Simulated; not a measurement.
# CaZrN2: one candidate of a structure search, part 3 of 3

The task: take a trial cell of CaZrN2 to zero force and stress.

DFT PBE, scalar-relativistic, plane waves, PAW. Earlier steps stand in the parts before.

### 4 Coarse relaxation, continued

The end of the coarse run is made exact in the group found at a tolerance of 0.06 Å and reduced to its primitive cell.

File input.yaml:

```yaml
crystal:
  lattice:
    - [4.1505821309, 0.0, 0.0]
    - [0.0, 4.1505821309, 0.0]
    - [0.0, 0.0, 3.371034899]
  atoms:
    - { symbol: Ca, position: [0.0, 0.0, 0.4807823038] }
    - { symbol: Zr, position: [0.5, 0.5, 0.9780151655] }
    - { symbol: "N", position: [0.5, 0.0, 0.8195363804] }
    - { symbol: "N", position: [0.0, 0.5, 0.8195363804] }
basis:
  ecutwfc: 420
kpoints:
  mp_grid: { grid: [4, 4, 6] }
hamiltonian:
  xc: pbe
scf:
  occupations: { method: gaussian, width: 0.1 }
  lower_state_search: "off"
output:
  forces: true
  stress: true
  eigenvalues: true
relax:
  adjacent_minimum: "off"
  f_tol: 0.04
  max_steps: 70
  cell: { stress_tol: 0.4 }
```

The run is started by

```sh
$ dft run input.yaml --threads 1 --pin off --max-ram 2560MiB --backend cpu --events-out ev --progress --plain --runs-dir out
```

The log of the run:

```text
Warning: RAYON_NUM_THREADS=1 ignored (pool sized by the plan → 1); use --threads N
Engine: dft, x86_64-unknown-linux-gnu
Pseudopotentials: kind: paw
Pseudopotential: Ca, paw, valence charge 10, recommended cutoff 420 eV (normal), Ca.paw
Pseudopotential: Zr, paw, valence charge 12, recommended cutoff 420 eV (normal), Zr.paw
Pseudopotential: N, paw, valence charge 5, recommended cutoff 420 eV (normal), N.paw
Functional definition: PBE
  parameter kappa = 0.804
  parameter beta = 0.06672455060314922
  exchange = pbe_x(kappa = kappa, mu = beta*pi^2/3)
  correlation = pbe_c(beta = beta)
Crystal: 4 atoms, lattice volume = 58.074 Å³
Basis set: ecut = 420 eV, 1139 PW (Γ), exchange–correlation on 60×60×48 points (8 copies of the dense FFT grid, shifted against one another)
Bands: 20, of which v1, the nominal top of the filled ones, is band 16 counted from 1 (15 counted from 0)
Symmetry: 8 space group operations
Space group: P4mm (ITA 99), of the structure as read, at distance tolerance 3.9e-5 Å
k-points: 24 of 96 (time reversal used)
Non-local potential: Ca, projectors of the file, l = 0: 3, l = 1: 2, l = 2: 2
Non-local potential: Zr, projectors of the file, l = 0: 3, l = 1: 2, l = 2: 2, l = 3: 2
Non-local potential: N, projectors of the file, l = 0: 2, l = 1: 2, l = 2: 1
PAW form: soft (Blöchl's): semilocal exchange-correlation on the pseudo side does not see the compensation charge
PAW one-centre angular grid: Ca, 110 points (default); XC on 64 Gauss nodes
PAW one-centre angular grid: Zr, 590 points (default); XC on 64 Gauss nodes
PAW one-centre angular grid: N, 110 points (default); XC on 64 Gauss nodes
Initial density: superposition of atomic densities (neutral atoms: chi_scale 0, normalization atom), corrected by the library's trained network
Initial wavefunctions: pseudopotential atomic-orbital guess
Functional: x = pbe(κ = 0.804, μ = 0.2195149727645171), c = pbe(β = 0.06672455060314922)
SCF iter   1: F=—  HF=-6772.317341 eV  |F-HF|=—  |Δ(HF+E_count)|=         —  Δρ=7.55e-3  dr2=4.53e-2  ethr=1.77e-3  ⟨swp⟩=5.9  Hψ=2552  notcnv=0
preconditioner: auto → Resta (q_TF=auto, 2.470 Å⁻¹)  ε∞=4.7  [insulator: Δε(μ)=0.190 eV  Ē_g=11.887 eV  σ=0.100 eV  W_gap=0.81  n_scr=18 (ndim 8)  ℏωp=22.9 eV  f_vac=0.000  D(μ)=0.29/eV (n_scr^D=0)  ε∞_Penn≈4.7]
SCF iter   2: F=—  HF=-6772.310902 eV  |F-HF|=—  |Δ(HF+E_count)|=   6.44e-3  Δρ=3.62e-3  dr2=9.88e-3  ethr=1.42e-4  ⟨swp⟩=1.0  Hψ=672  notcnv=0
SCF iter   3: F=—  HF=-6772.309382 eV  |F-HF|=—  |Δ(HF+E_count)|=   1.52e-3  Δρ=6.69e-4  dr2=2.54e-4  ethr=3.09e-5  ⟨swp⟩=2.6  Hψ=665  notcnv=0
SCF iter   4: F=—  HF=-6772.309378 eV  |F-HF|=—  |Δ(HF+E_count)|=   3.60e-6  Δρ=1.53e-4  dr2=1.34e-5  ethr=7.93e-7  ⟨swp⟩=2.0  Hψ=855  notcnv=0
SCF iter   5: F=—  HF=-6772.309411 eV  |F-HF|=—  |Δ(HF+E_count)|=   3.26e-5  Δρ=3.28e-5  dr2=4.69e-7  ethr=4.17e-8  ⟨swp⟩=2.8  Hψ=824  notcnv=0
SCF iter   6: F=-6772.309411 eV  HF=-6772.309411 eV  |F-HF|=7.14e-9  |Δ(HF+E_count)|=   2.73e-7  Δρ=5.27e-6  dr2=9.60e-9  ethr=3.13e-10  ⟨swp⟩=5.1  Hψ=2222  notcnv=0
SCF 1 converged in 6 iterations: F = -6772.309411 eV  dr2 = 9.60e-9
relax step   1: F+E_penalty+E_count = -6772.30941123 eV  Δ(F+E_penalty+E_count) = +0.000e0 eV  max|allowed force component| = 1.688e-1 eV/Å  Δτ_max = 0.0000 Å  P = +0.467 GPa  Ω = 58.074 Å³  (6 SCF iters, dr2 threshold 1.00e-7 eV, accepted)
Crystal: 4 atoms, lattice volume = 58.049 Å³
Initial density: handed on by an earlier stage of this run
Initial wavefunctions: those handed on with the density
iter 1 solved again at ethr=8.23e-6 eV; its pass at ethr=3.10e-3 eV (dr2=2.63e-3 eV) is discarded
SCF iter   1: F=—  HF=-6772.309746 eV  |F-HF|=—  |Δ(HF+E_count)|=         —  Δρ=2.40e-3  dr2=2.61e-3  ethr=8.23e-6  ⟨swp⟩=2.2  Hψ=2699  notcnv=0
preconditioner: auto → Resta (q_TF=auto, 2.470 Å⁻¹)  ε∞=4.8  [insulator: Δε(μ)=0.191 eV  Ē_g=11.780 eV  σ=0.100 eV  W_gap=0.82  n_scr=18 (ndim 8)  ℏωp=22.9 eV  f_vac=0.000  D(μ)=0.32/eV (n_scr^D=0)  ε∞_Penn≈4.8]
SCF iter   2: F=—  HF=-6772.309129 eV  |F-HF|=—  |Δ(HF+E_count)|=   6.16e-4  Δρ=1.14e-3  dr2=5.17e-4  ethr=8.15e-6  ⟨swp⟩=2.8  Hψ=842  notcnv=0
SCF iter   3: F=—  HF=-6772.309007 eV  |F-HF|=—  |Δ(HF+E_count)|=   1.22e-4  Δρ=1.75e-4  dr2=1.46e-5  ethr=1.62e-6  ⟨swp⟩=2.3  Hψ=828  notcnv=0
SCF iter   4: F=—  HF=-6772.309043 eV  |F-HF|=—  |Δ(HF+E_count)|=   3.53e-5  Δρ=3.50e-5  dr2=6.70e-7  ethr=4.57e-8  ⟨swp⟩=2.2  Hψ=752  notcnv=0
iter 5 did not close the SCF: its close was put off for the readings that it lacked (scf_convergence_deferred on its scf_iter line)
SCF iter   5: F=-6772.309043 eV  HF=-6772.309043 eV  |F-HF|=1.07e-8  |Δ(HF+E_count)|=   2.99e-7  Δρ=7.81e-6  dr2=3.37e-8  ethr=2.09e-9  ⟨swp⟩=2.2  Hψ=823  notcnv=0
SCF iter   6: F=-6772.309043 eV  HF=-6772.309043 eV  |F-HF|=1.37e-10  |Δ(HF+E_count)|=   1.70e-8  Δρ=1.56e-6  dr2=1.26e-9  ethr=1.05e-10  ⟨swp⟩=2.0  Hψ=1466  notcnv=0
SCF 2 converged in 6 iterations: F = -6772.309043 eV  dr2 = 1.26e-9
relax step   2: F+E_penalty+E_count = -6772.30904304 eV  Δ(F+E_penalty+E_count) = +3.682e-4 eV  max|allowed force component| = 1.595e-1 eV/Å  Δτ_max = 0.0231 Å  P = -0.383 GPa  Ω = 58.049 Å³  energy of the carried Pulay correction = +4.810e-5 eV  (6 SCF iters, dr2 threshold 4.00e-7 eV, rejected (line search))
Crystal: 4 atoms, lattice volume = 58.030 Å³
iter 1 solved again at ethr=2.10e-6 eV; its pass at ethr=3.10e-3 eV (dr2=6.73e-4 eV) is discarded
SCF iter   1: F=—  HF=-6772.310956 eV  |F-HF|=—  |Δ(HF+E_count)|=         —  Δρ=1.23e-3  dr2=6.35e-4  ethr=2.10e-6  ⟨swp⟩=2.2  Hψ=2771  notcnv=0
preconditioner: auto → Resta (q_TF=auto, 2.471 Å⁻¹)  ε∞=4.8  [insulator: Δε(μ)=0.192 eV  Ē_g=11.794 eV  σ=0.100 eV  W_gap=0.83  n_scr=18 (ndim 8)  ℏωp=22.9 eV  f_vac=0.000  D(μ)=0.31/eV (n_scr^D=0)  ε∞_Penn≈4.8]
SCF iter   2: F=—  HF=-6772.310804 eV  |F-HF|=—  |Δ(HF+E_count)|=   1.52e-4  Δρ=6.04e-4  dr2=1.42e-4  ethr=1.99e-6  ⟨swp⟩=2.8  Hψ=821  notcnv=0
SCF iter   3: F=—  HF=-6772.310770 eV  |F-HF|=—  |Δ(HF+E_count)|=   3.36e-5  Δρ=8.14e-5  dr2=3.37e-6  ethr=4.43e-7  ⟨swp⟩=2.0  Hψ=739  notcnv=0
SCF iter   4: F=—  HF=-6772.310803 eV  |F-HF|=—  |Δ(HF+E_count)|=   3.27e-5  Δρ=1.77e-5  dr2=1.69e-7  ethr=1.05e-8  ⟨swp⟩=2.1  Hψ=729  notcnv=0
SCF iter   5: F=—  HF=-6772.310803 eV  |F-HF|=—  |Δ(HF+E_count)|=   7.38e-8  Δρ=4.26e-6  dr2=9.92e-9  ethr=5.28e-10  ⟨swp⟩=2.1  Hψ=795  notcnv=0
SCF iter   6: F=-6772.310803 eV  HF=-6772.310803 eV  |F-HF|=8.09e-11  |Δ(HF+E_count)|=   4.15e-9  Δρ=8.71e-7  dr2=4.30e-10  ethr=8.00e-12  ⟨swp⟩=4.0  Hψ=1724  notcnv=0
SCF 3 converged in 6 iterations: F = -6772.310803 eV  dr2 = 4.30e-10
relax step   3: F+E_penalty+E_count = -6772.31080312 eV  Δ(F+E_penalty+E_count) = -1.392e-3 eV  max|allowed force component| = 1.291e-2 eV/Å  Δτ_max = 0.0114 Å  P = -0.008 GPa  Ω = 58.030 Å³  energy of the carried Pulay correction = +8.645e-5 eV  (6 SCF iters, accepted)
Initial wavefunctions: pseudopotential atomic-orbital guess (no wavefunctions were taken with the density)
iter 1 solved again at ethr=1.12e-7 eV; its pass at ethr=3.10e-3 eV (dr2=3.59e-5 eV) is discarded
SCF iter   1: F=—  HF=-6772.310681 eV  |F-HF|=—  |Δ(HF+E_count)|=         —  Δρ=4.90e-6  dr2=3.06e-9  ethr=1.12e-7  ⟨swp⟩=3.0  Hψ=3798  notcnv=0
eigensolver tolerance schedule: the retry pair's looser diagonalisation over-reported the residual by 11728.51 of it (diagonalisation noise at 0.74 of the residual, at the tolerance the schedule requests for it); recorded, not acted on — ethr = c·dr2/N_el stays at c = 1.0e-1
preconditioner: auto → Resta (q_TF=auto, 2.471 Å⁻¹)  ε∞=4.8  [insulator: Δε(μ)=0.193 eV  Ē_g=11.792 eV  σ=0.100 eV  W_gap=0.83  n_scr=18 (ndim 8)  ℏωp=22.9 eV  f_vac=0.000  D(μ)=0.31/eV (n_scr^D=0)  ε∞_Penn≈4.8]
SCF iter   2: F=—  HF=-6772.310717 eV  |F-HF|=—  |Δ(HF+E_count)|=   3.53e-5  Δρ=2.41e-6  dr2=4.72e-10  ethr=9.56e-12  ⟨swp⟩=2.9  Hψ=1111  notcnv=0
iter 3 did not close the SCF: its close was put off for the readings that it lacked (scf_convergence_deferred on its scf_iter line)
SCF iter   3: F=-6772.310717 eV  HF=-6772.310717 eV  |F-HF|=3.15e-10  |Δ(HF+E_count)|=   2.52e-9  Δρ=8.05e-7  dr2=7.92e-11  ethr=1.47e-12  ⟨swp⟩=2.0  Hψ=672  notcnv=0
iter 4 did not close the SCF: its close was put off for the readings that it lacked (scf_convergence_deferred on its scf_iter line)
SCF iter   4: F=-6772.310717 eV  HF=-6772.310717 eV  |F-HF|=9.09e-13  |Δ(HF+E_count)|=  3.31e-10  Δρ=6.38e-8  dr2=4.03e-12  ethr=1.00e-12  ⟨swp⟩=2.3  Hψ=608  notcnv=0
iter 5 did not close the SCF: its close was put off for the readings that it lacked (scf_convergence_deferred on its scf_iter line)
SCF iter   5: F=-6772.310717 eV  HF=-6772.310717 eV  |F-HF|=1.82e-12  |Δ(HF+E_count)|=    0.00e0  Δρ=2.03e-8  dr2=1.87e-13  ethr=1.00e-12  ⟨swp⟩=1.0  Hψ=480  notcnv=0
iter 6 did not close the SCF: its close was put off for the readings that it lacked (scf_convergence_deferred on its scf_iter line)
SCF iter   6: F=-6772.310717 eV  HF=-6772.310717 eV  |F-HF|=9.09e-13  |Δ(HF+E_count)|=  9.09e-13  Δρ=4.09e-9  dr2=4.75e-15  ethr=1.00e-12  ⟨swp⟩=1.0  Hψ=480  notcnv=0
SCF iter   7: F=-6772.310717 eV  HF=-6772.310717 eV  |F-HF|=0.00e0  |Δ(HF+E_count)|=  9.09e-13  Δρ=1.21e-9  dr2=5.39e-16  ethr=1.00e-12  ⟨swp⟩=1.0  Hψ=1056  notcnv=0
SCF 4 converged in 7 iterations: F = -6772.310717 eV  dr2 = 5.39e-16
relax step   4: F+E_penalty+E_count = -6772.31071659 eV  Δ(F+E_penalty+E_count) = +8.653e-5 eV  max|allowed force component| = 1.298e-2 eV/Å  Δτ_max = 0.0000 Å  P = -0.012 GPa  Ω = 58.030 Å³  stress off target by 1.62e-2 GPa  SCF on the basis re-selected at this cell (its energy is not comparable with the rows above)  (7 SCF iters)
basis re-selected at this cell: Δ(F+E_penalty+E_count) = +8.653e-5 eV, ΔP = -0.003 GPa vs the last step (what re-selecting the basis moved, of the pressure what is left beyond the Pulay correction that the steps carried, after the strain that the cell walked since its last selection, with what the two solves' SCF thresholds leave and, on support functions, any second-order correction that the steps lacked; it is no measure of the basis error at this ecutwfc). This SCF's stress stands 1.62e-2 GPa from its target on what of the cell is left free (relax.cell.stress_tol is 4.00e-1 GPa) and its largest allowed force component is 1.30e-2 eV/Å (relax.f_tol is 4.00e-2 eV/Å): within both
SCF converged after 7 iterations
Free energy (F): -6772.310717 eV
Harris-Foulkes:  -6772.310717 eV  (|F-HF|=0.00e0)
Internal energy: -6772.309161 eV  (E = F + TS)
E sigma→0 (E₀):  -6772.309939 eV
Entropy (-TS):   -0.001555 eV (-0.389 meV/atom)
Fermi energy:    11.008100 eV
--- Per-component energies (eV) ---
  E_band       = -182.607187
  E_kinetic    = 873.450312
  E_local      = -1605.088493  (includes V_loc(G=0)·N_el)
  E_nonlocal   = 233.385639
  E_hartree    = 507.296772
  E_xc         = -421.275140
  E_vxc        = -517.759949  (∫ρ·V_xc dr)
  E_paw        = -4065.397562  (= ΣΔE_a)
  E_vpaw       = -181.188447  (= ΣTr[D̂ρ^β])
  E_aug_tail   = 0.000209  (compensation charges beyond the density's cutoff)
  E_ewald      = -2294.680897
  E_smearing   = -0.001555  (= −TS)
  E_closure    = 0.000000  (closes the sum)
  Σ components = -6772.310717   (vs F -6772.310717, Δ=0.00e0)
--- Forces (eV/Å), atoms counted from 1 ---
  atom   1  Ca    -0.00000000    -0.00000000    -0.00232772
  atom   2  Zr    -0.00000000    -0.00000000     0.01298330
  atom   3  N      0.00000000    -0.00000000    -0.00532778
  atom   4  N     -0.00000000    -0.00000000    -0.00532778
  max |Σ_I F_I| component: 2.25e-8 eV/Å
--- Stress (GPa, compression-positive) ---
       -0.009483       0.000000      -0.000000
        0.000000      -0.009483      -0.000000
       -0.000000      -0.000000      -0.016154
  P = ⅓ Tr σ = -0.0117 GPa (-0.117 kbar)
--- Band table (eV; the first three rows and the last of 24) ---
  k-point 0: bands = ["-37.6069", "-28.0383", "-15.7089", "-15.6614", "-15.6614", "-9.1399", "-9.1399", "-9.0337", "-2.4758", "-1.7980", "7.9607", "8.7049", "8.7049", "10.1438", "10.7336", "10.7336", "11.5717", "12.2529", "14.5573", "14.5573"]
  k-point 1: bands = ["-37.6003", "-28.0301", "-15.7916", "-15.6514", "-15.6514", "-9.1407", "-9.1299", "-9.1299", "-2.3162", "-1.7190", "7.7518", "8.5538", "8.5538", "9.5441", "10.5467", "10.5467", "12.0131", "12.4443", "14.3941", "14.3941"]
  k-point 2: bands = ["-37.5872", "-28.0135", "-15.9534", "-15.6314", "-15.6314", "-9.3457", "-9.1098", "-9.1098", "-1.9900", "-1.5519", "7.1418", "8.2620", "8.2620", "8.5592", "10.1844", "10.1844", "12.9141", "13.7580", "14.1802", "14.1802"]
  k-point 23: bands = ["-37.5757", "-27.9975", "-16.0169", "-15.7304", "-15.7304", "-9.3687", "-9.2127", "-9.2127", "-0.8388", "-0.8388", "7.4473", "7.5622", "7.9004", "7.9408", "7.9408", "11.2075", "13.0259", "14.3876", "14.3876", "14.9396"]
--- Relaxed structure (3 steps of the walk, 2 accepted, 1 SCFs on fresh bases) ---
  F+E_penalty+E_count = -6772.31071659 eV   max|allowed force component| = 1.298e-2 eV/Å   (the final SCF, on the basis selected at the relaxed cell)
  cell:  # Å, volume = 58.0300 Å³
    - [4.149768292040693, 0.0, -2.9028077610293267e-35]
    - [0.0, 4.149768292040693, 0.0]
    - [-2.3576129706403523e-35, 0.0, 3.3698067615020646]
  atoms:
    - { symbol: Ca, position: [1.4500450506457202e-35, 0.0, 0.4787388802149446] }
    - { symbol: Zr, position: [0.5, 0.5, 0.9813975573296209] }
    - { symbol: N, position: [0.5, 0.0, 0.8188668962777171] }
    - { symbol: N, position: [2.9000901012914412e-36, 0.5, 0.8188668962777171] }
```

Wall time 20 s (1 thread of Intel Xeon Platinum 8259CL at 2.50GHz (Skylake/Cascade Lake), shared host); peak memory 0.41 GiB.

The steps of the relaxation:

```csv
step,energy from step 1 (eV/cell),largest force component (eV/Å),pressure (GPa),volume (Å³)
1,0.0000,0.1688,0.47,58.07
2,0.0004,0.1595,-0.38,58.05
3,-0.0014,0.0129,-0.01,58.03
4,-0.0013,0.0130,-0.01,58.03
```

Step 1 is the start. Step 4 repeats the geometry before it on a plane-wave basis chosen anew for that cell, so its energy need not be comparable with the rows above. Step 2 was tried and not accepted.

|  | before | after | change |
| --- | --- | --- | --- |
| a (Å) | 4.151 | 4.150 | 0.0 % |
| b (Å) | 4.151 | 4.150 | 0.0 % |
| c (Å) | 3.371 | 3.370 | 0.0 % |
| volume (Å³/atom) | 14.52 | 14.51 | -0.1 % |
| shortest distance (Å) | 2.143 | 2.146 | +0.1 % |
| space group (0.01 Å) | P4mm | P4mm | same |

Forces and stress were held to the start's 8 operations: a distortion of lower symmetry was not tested.

### 5 Spin check on a coarse mesh

File input.yaml:

```yaml
crystal:
  lattice:
    - [4.149768292, 0.0, 0.0]
    - [0.0, 4.149768292, 0.0]
    - [0.0, 0.0, 3.3698067615]
  atoms:
    - { symbol: Ca, position: [0.0, 0.0, 0.4787388802] }
    - { symbol: Zr, position: [0.5, 0.5, 0.9813975573], spin: 1.0 }
    - { symbol: "N", position: [0.5, 0.0, 0.8188668963] }
    - { symbol: "N", position: [0.0, 0.5, 0.8188668963] }
basis:
  ecutwfc: 420
kpoints:
  mp_grid: { grid: [4, 4, 6] }
hamiltonian:
  xc: pbe
scf:
  occupations: { method: gaussian, width: 0.1 }
  lower_state_search: "off"
output:
  forces: true
  stress: true
  eigenvalues: true
  populations: true
magnetization:
  spin_polarized: true
```

The run is started by

```sh
$ dft run input.yaml --threads 1 --pin off --max-ram 2560MiB --backend cpu --events-out ev --progress --plain --runs-dir out
```

The log of the run, shortened:

```text
[...]
SCF converged after 14 iterations
Magnetization: 0.0000 μB (16.0000 up, 16.0000 down)
Absolute magnetization: 0.0000 μB (∫|ρ↑−ρ↓|, with the PAW one-centre terms)
Spin contamination: 0.0000 ħ² per cell (⟨S²⟩ above its minimum at these occupations)
[...]
        0.000000      -0.009477       0.000000
       -0.000000       0.000000      -0.016150
  P = ⅓ Tr σ = -0.0117 GPa (-0.117 kbar)
--- Band table (eV; the first three rows and the last of 48) ---
[... band rows left out ...]
[...]
--- Löwdin populations: 4 sites ---
  site symbol       q [e]    m [muB]
     0     Ca      8.3329    -0.0000
     1     Zr     11.2497     0.0000
     2      N      6.0077    -0.0000
     3      N      6.0077    -0.0000
  spilling = 0.012565 (of n_electrons = 32.000000)
```

Wall time 14 s (1 thread of Intel Xeon Platinum 8259CL at 2.50GHz (Skylake/Cascade Lake), shared host); peak memory 0.39 GiB.

Per atom:

```
atom  Löwdin electrons
 Ca1              8.33
 Zr2             11.25
  N3              6.01
  N4              6.01
```

The Löwdin counts miss 0.40 of the 32 electrons, which the atomic orbitals do not span, so they are no charges.

The same cell is solved with trial moments on Zr. The largest site moment that stays is 0.00 μB and the cell's total 0.00 μB. The workflow keeps spin only above 0.25 μB on a site, so the next run goes without spin.

### 6 Relaxation on the finer mesh

The end of the coarse run is made exact in the group found at a tolerance of 0.06 Å and reduced to its primitive cell.

File input.yaml:

```yaml
crystal:
  lattice:
    - [4.149768292, 0.0, 0.0]
    - [0.0, 4.149768292, 0.0]
    - [0.0, 0.0, 3.3698067615]
  atoms:
    - { symbol: Ca, position: [0.0, 0.0, 0.4787388802] }
    - { symbol: Zr, position: [0.5, 0.5, 0.9813975573] }
    - { symbol: "N", position: [0.5, 0.0, 0.8188668963] }
    - { symbol: "N", position: [0.0, 0.5, 0.8188668963] }
basis:
  ecutwfc: 420
kpoints:
  mp_grid: { grid: [12, 12, 14] }
hamiltonian:
  xc: pbe
scf:
  occupations: { method: gaussian, width: 0.1 }
output:
  forces: true
  stress: true
  eigenvalues: true
  write_density: true
  write_potential: true
  elf: true
  volumetric_format: npy
relax:
  adjacent_minimum: "off"
  f_tol: 0.01
  max_steps: 80
  cell: { stress_tol: 0.05 }
```

The run is started by

```sh
$ dft run input.yaml --threads 1 --pin off --max-ram 2560MiB --backend cpu --events-out ev --progress --plain --runs-dir out
```

The log of the run, shortened:

```text
Warning: RAYON_NUM_THREADS=1 ignored (pool sized by the plan → 1); use --threads N
[...]
[... 5 set-up lines as earlier in the session ...]
[...]
Crystal: 4 atoms, lattice volume = 58.030 Å³
[...]
  cell:  # Å, volume = 58.0364 Å³
    - [4.1503615938296115, 0.0, 4.128669301994638e-34]
    - [0.0, 4.1503615938296115, 0.0]
    - [3.3526733906277143e-34, 0.0, 3.3692160806221207]
  atoms:
    - { symbol: Ca, position: [-1.6243689601538178e-34, 0.0, 0.479305822258676] }
    - { symbol: Zr, position: [0.49999999999999994, 0.49999999999999994, 0.9801176682504195] }
    - { symbol: N, position: [0.49999999999999994, 0.0, 0.819223369795452] }
    - { symbol: N, position: [-1.624368960153818e-34, 0.49999999999999994, 0.819223369795452] }
```

Run time: 2.9 min. Hardware: 1 thread of Intel Xeon Platinum 8259CL at 2.50GHz (Skylake/Cascade Lake), shared host; peak memory 0.63 GiB.

Relaxation path:

| step | E - E(step 1) (eV/cell) | largest force component (eV/Å) | pressure (GPa) | volume (Å³) |
| --- | --- | --- | --- | --- |
| 1 | 0.0000 | 0.0666 | -0.16 | 58.03 |
| 2 | 0.0000 | 0.0569 | 0.15 | 58.02 |
| 3 | -0.0002 | 0.0077 | 0.02 | 58.04 |
| 4 | -0.0002 | 0.0077 | 0.02 | 58.04 |

Step 1 is the start. Step 4 repeats the geometry before it on a plane-wave basis chosen anew for that cell, so its energy need not be comparable with the rows above. Step 2 was tried and not accepted.

|  | before | after | change |
| --- | --- | --- | --- |
| a (Å) | 4.150 | 4.150 | 0.0 % |
| b (Å) | 4.150 | 4.150 | 0.0 % |
| c (Å) | 3.370 | 3.369 | 0.0 % |
| volume (Å³/atom) | 14.51 | 14.51 | 0.0 % |
| shortest distance (Å) | 2.146 | 2.145 | -0.1 % |
| space group (0.01 Å) | P4mm | P4mm | same |

Forces and stress were held to the start's 8 operations: a distortion of lower symmetry was not tested.

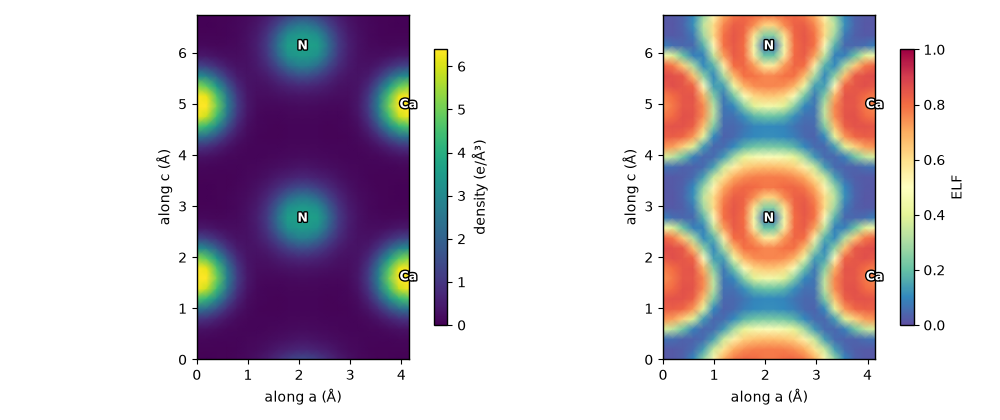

Density (left) and ELF (right) in a lattice plane of the grid's cell (edges 4.15 and 3.37 Å, at 0.000 of the third edge), which holds Ca and N. Only atoms in the plane are labelled. Both are smooth fields of the valence electrons: close to the nuclei they are not physical.

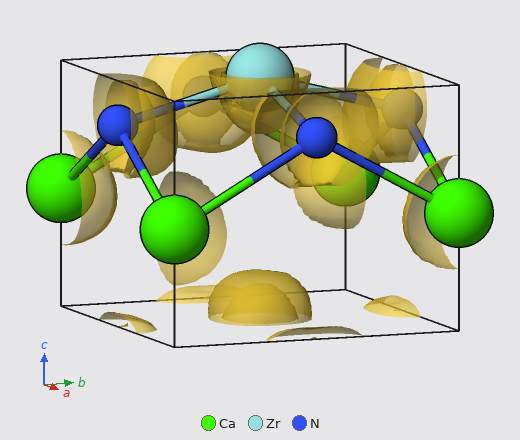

Surface of ELF = 0.78, drawn in one cell.

Maxima of ELF outside the ion cores: 0.84 beside N, off the lines to its neighbours, 0.7 Å from N.

### 7 What came out

The summary covers parts 1 to 3. Changes of volume or cell count from the first structure of part 1.

| quantity | value |
| --- | --- |
| symmetry at the end (tolerance 0.05 Å) | space group P4mm (No. 99) |
| conventional cell | a = 4.150 Å, b = 4.150 Å, c = 3.369 Å, α = 90.00°, β = 90.00°, γ = 90.00° |
| volume | 14.51 Å³/atom |
| energy over the elements (uncorrected; H, N, O, F and Cl as molecules) | -0.90 eV/atom |
| gap on the mesh | none (metal) |

**Reading.** The space group P4mm (No. 99) is kept, and the volume per atom shrinks by 16.5 % from the first guess. It lies below the elements, which doesn't yet make it stable: competing phases were not computed in this session. No finished test with a distortion of lower symmetry is shown, so the end may be a saddle point. Other magnetic orders were not searched.
